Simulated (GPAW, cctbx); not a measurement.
# K2MgCrF6: deformation density and structure factors from DFT

Question: by how much does bonding change the X-ray structure factors of K2MgCrF6, how firmly does DFT give the change, and what does a routine refinement make of it?

The start was made by putting kin elements into a known structure type; the compound need not exist, or be stable, in this form. All numbers below are calculated.

## Step 1: Relax the structure

The density hangs on the geometry, so cell and atoms are relaxed first, with the symmetry held. The cutoff is set higher than for the density because stress converges slowly with plane waves.

Settings: GPAW 26.7.0, PBE, 900 eV, 3×3×3 k-points, Fermi–Dirac width 0.05 eV, spin-polarised, BFGS to 0.03 eV/Å.

```text
cell
1.0
     0.000000000    4.308000000    4.308000000
     4.308000000    0.000000000    4.308000000
     4.308000000    4.308000000    0.000000000
Cr K Mg F
1 2 1 6
Direct
0.000000000 0.000000000 0.000000000
0.750000000 0.750000000 0.750000000
0.250000000 0.250000000 0.250000000
0.500000000 0.500000000 0.500000000
0.781700000 0.218300000 0.218300000
0.781700000 0.218300000 0.781700000
0.218300000 0.781700000 0.218300000
0.781700000 0.781700000 0.218300000
0.218300000 0.781700000 0.781700000
0.218300000 0.218300000 0.781700000
```

```console
$ OMP_NUM_THREADS=1 mpirun -n 4 gpaw python run.py > gpaw.log
```

```text
BFGS:    0      -50.105804        2.402297
BFGS:    1      -50.556517        2.000783
BFGS:    2      -52.123475        1.286931
BFGS:    3      -52.656135        0.732909
...
BFGS:    8      -53.030287        0.370642
BFGS:    9      -53.044767        0.033585
BFGS:   10      -53.051678        0.005472
cell  5.8107 5.8107 5.8107  60.00 60.00 60.00
volume 138.728 A^3, largest force 0.006 eV/A, largest stress 0.04 GPa
```

The cell moved far, while the k-mesh and basis were chosen for the start, so the final shape may be somewhat biased.

After 10 steps the volume has changed by -13.2 % and the energy by -2.946 eV; the largest stress left is 0.04 GPa. It took 19 min on 4 cores of Arm Neoverse N1 (shared host), peak memory 2.1 GiB.

Relaxed structure: Fm-3m (no. 225), a = 8.2175 Å, b = 8.2175 Å, c = 8.2175 Å, α = 90.00°, β = 90.00°, γ = 90.00°.

| atom | mult. | x | y | z |
| --- | --- | --- | --- | --- |
| Cr1 | 4 | 0 | 0 | 0 |
| K1 | 8 | 1/4 | 1/4 | 3/4 |
| Mg1 | 4 | 1/2 | 0 | 0 |
| F1 | 24 | 0.2559 | 0 | 0 |

## Step 2: The all-electron density

X-rays see the whole electron density, so the PAW density is rebuilt with its core regions. Subtracting spherical free atoms from the same code cancels the cores and leaves the deformation density Δρ, the part due to bonding.

Settings: PBE, 550 eV, 4×4×4 k-points, Fermi–Dirac width 0.05 eV, spin-polarised; primitive cell of 10 atoms.

```console
$ OMP_NUM_THREADS=1 mpirun -n 4 gpaw python run.py > gpaw.log
```

```text
|iter:   1|       0s |  -54.223165 | +0.12 |       |  +2.9926|
|iter:   2|       4s |  -53.706197 | -1.38 | -1.01 |  +3.0430|
|iter:   3|       7s |  -52.351298 | -0.55 | -1.05 |  +3.6270|
...
|iter:  11|      35s |  -52.436153c| -6.68 | -5.45c|  +4.0000|
|iter:  12|      38s |  -52.436153c| -7.11 | -5.89c|  +4.0000|
|iter:  13|      40s |  -52.436153c| -7.47c| -6.21c|  +4.0000|
```

```text
grid (64, 64, 64)  electrons 128.000  moved by bonding 2.164 e
deformation density beyond 0.5 A of the nuclei: max 0.219, min -0.519 e/A^3
atom        x       y       z   Voronoi charge  moment
Cr1    0.0000  0.0000  0.0000      0.404       3.49
K 2    0.7500  0.7500  0.7500      0.239       0.00
K 3    0.2500  0.2500  0.2500      0.239       0.00
Mg4    0.5000  0.5000  0.5000      0.324       0.01
F 5    0.7441  0.2559  0.2559     -0.201       0.02
F 6    0.7441  0.2559  0.7441     -0.201       0.02
F 7    0.2559  0.7441  0.2559     -0.201       0.02
F 8    0.7441  0.7441  0.2559     -0.201       0.02
F 9    0.2559  0.7441  0.7441     -0.201       0.02
F 10   0.2559  0.2559  0.7441     -0.201       0.02
mean inner potential of superposed free atoms 13.982 V
total magnetic moment 4.000 muB
```

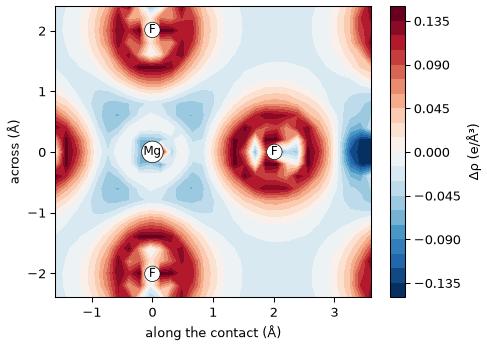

Deformation density in a plane through the shortest contact of the Mg atom at the origin; red gains electrons, blue loses them.

F gains most (-0.20 e) and Cr loses most (+0.40 e); F is the most electronegative element, but the order of the others doesn't follow electronegativity. Such charges fall far short of formal ones, since overlapping free atoms already put density on their neighbours. Along the shortest contact from the Mg atom at the map's origin, Mg–F at 2.01 Å, Δρ is +0.02 e/Å³ at the midpoint and highest, +0.17, 1.42 Å from Mg (points within 0.5 Å of a nucleus left out): little sits at the middle, as in a polar contact, whose build-up shifts to the more electronegative atom. At the midpoints of other shortest contacts it is -0.02 (Cr–F, 2.10 Å), -0.03 (F–F, 2.84 Å) and -0.01 (K–F, 2.91 Å) e/Å³. Point values carry grid noise of about 0.01 e/Å³. The cell's moment is 4.00 μB; the largest inside an atomic sphere is 3.49 μB. The run needed 13 iterations, 60 s.

## Step 3: Structure factors

The Fourier components of Δρ, added to those of the free atoms, give the static X-ray structure factors; the Mott–Bethe relation turns them into the Fourier components V of the potential that fast electrons feel.

```text
static structure factors of the conventional cell: F in electrons, V (Mott-Bethe) in volts
   h  k  l      d  |F| table  |F| free   |F| DFT   change   |V| free  |V| DFT  change %
   1  1  1  4.7444    37.711    37.377    36.982   -0.395     0.499    0.573     14.7
   0  2  0  4.1088    59.666    59.105    60.145    1.040     0.710    0.565    -20.4
   0  2  2  2.9053   172.915   172.864   170.160   -2.704     3.592    3.781      5.2
   1  3  1  2.4777    39.914    39.486    39.318   -0.167     0.565    0.574      1.5
   2  2  2  2.3722   157.384   156.865   162.546    5.682     3.093    2.829     -8.5
   0  4  0  2.0544   341.968   340.667   344.548    3.881     5.946    5.810     -2.3
   1  3  3  1.8852    40.923    40.706    40.865    0.159     0.602    0.597     -0.8
   0  4  2  1.8375    44.699    44.007    44.876    0.869     0.541    0.517     -4.5
   2  4  2  1.6774   137.266   137.326   136.912   -0.414     2.005    2.015      0.5
   3  3  3  1.5815    41.651    41.621    41.955    0.334     0.623    0.616     -1.1
   1  5  1  1.5815    19.058    19.124    18.701   -0.424     0.215    0.224      4.1
   0  4  4  1.4527   267.942   267.636   268.246    0.610     4.232    4.222     -0.3
   1  5  3  1.3890    22.497    22.632    22.599   -0.033     0.279    0.279      0.2
   2  4  4  1.3696    34.571    34.279    34.503    0.224     0.439    0.436     -0.8
```

The largest X-ray change is +5.68 e on 222, 3.6 % of |F|. For electrons V goes as (Z − F)/g², so a change of F counts against Z − F, which is small at low angle and wherever the atoms' terms cancel: |V| of 020 moves by -20.4 % (0.71 to 0.56 V) against +1.8 % in |F|. The tabulated Hartree–Fock atoms differ from the free DFT atoms by up to 1.30 e, so the choice of reference atom matters too.

## Step 4: The functional ladder

The same geometry is run with other functionals, to see whether the bonding signal is larger than the spread between approximations. Free atoms are LDA for LDA and PBE otherwise; meta-GGAs and hybrids keep PBE cores. Any other changed setting is in the row's label.

| run | ΔF 222 (e) | ΔF 040 (e) | ΔF 022 (e) | q(F) (e) | moved (e) | time |
| --- | --- | --- | --- | --- | --- | --- |
| PBE | +5.682 | +3.881 | -2.704 | -0.201 | 2.164 | 60 s |
| LDA | +5.207 | +3.328 | -2.650 | -0.194 | 2.004 | 76 s |
| r2SCAN | +6.036 | +4.330 | -2.920 | -0.215 | 2.334 | 2.8 min |

At the base's settings ΔF(222) spans +5.207 to +6.036 e, a spread of 15 % of the PBE value; over the three listed reflections the spread is at most 26 %, so the sign holds and the size hangs on the functional. The run marked unsound (too few SCF iterations) gave no density. Times are from shared hosts.

## Step 5: What a spherical-atom refinement makes of it

Routine crystallography fits spherical atoms. To see the bias, intensities are simulated from tabulated atoms plus the DFT change ΔF, so that bonding alone can misfit (9184 reflections of the full sphere, merged to the counts below, to 0.4 Å, 0.5 % proportional noise plus counting noise, assumed isotropic U as listed, Δρ smeared by the mean U) and refined with cctbx over different ranges.

```csv
range,data,R1,GooF,U Cr1 (true 0.0084),U K1 (true 0.0091),U Mg1 (true 0.0104),U F1 (true 0.0112),largest shift (Å),"Δρ max, min (e/Å³)"
all data,280,0.0076,1.91,0.0084,0.0091,0.0104,0.0112,0.0002,"0.20, -0.46"
"low resolution, d > 0.84",40,0.0072,4.20,0.0085,0.0094,0.0104,0.0112,0.0000,"0.11, -0.13"
"high order, d < 0.75",224,0.0075,1.14,0.0084,0.0091,0.0104,0.0111,0.0004,"0.21, -0.36"
"occupancies free, d > 0.7",66,0.0056,2.43,0.0083,0.0092,0.0105,0.0124,0.0000,"0.09, -0.18"
```

With all data GooF is 1.91, so the misfit of spherical atoms stands above the noise; the top residual peak lies 0.00 Å from Cr and 2.10 Å from F, on the atom. No U is off by more than 3 s.u. at low resolution. With Cr1 held at 1 and the scale free, the other occupancies refine to K1 1.003(0.003), Mg1 1.003(0.005) and F1 1.028(0.004), on sites that are all full: they absorb part of the misfit, and only ratios to the fixed site mean anything.

## Step 6: Answer

Bonding moves 2.16 e in the primitive cell of K2MgCrF6 and changes the structure factors of the conventional cell in the table above by at most 5.68 e (222, 3.6 %). The shortest bond, Mg–F, has Δρ = +0.02 e/Å³ at its midpoint, low for a shared bond; with the charge transfer this is a polar contact. At the base's settings ΔF(222) spans +5.207 to +6.036 e, a spread of 15 % of the PBE value; over the three listed reflections the spread is at most 26 %, so the sign holds and the size hangs on the functional. With all data GooF is 1.91, so the misfit of spherical atoms stands above the noise. Limits: static density, frozen cores, no spin–orbit coupling; a ferromagnetic start is the only order tried, and the real ground state may be antiferromagnetic or insulating; no Hubbard U on Cr.

[Outputs are excerpts: Python notices, other lines and further rows are left out; steps that failed or that the build refused (PBEsol, TPSS) are not shown.]

[Logs are printed without paths, hosts, clocks, repeated set-up lines and the standing remarks that a program may print on its own settings, such as how far it seeks lower states.]
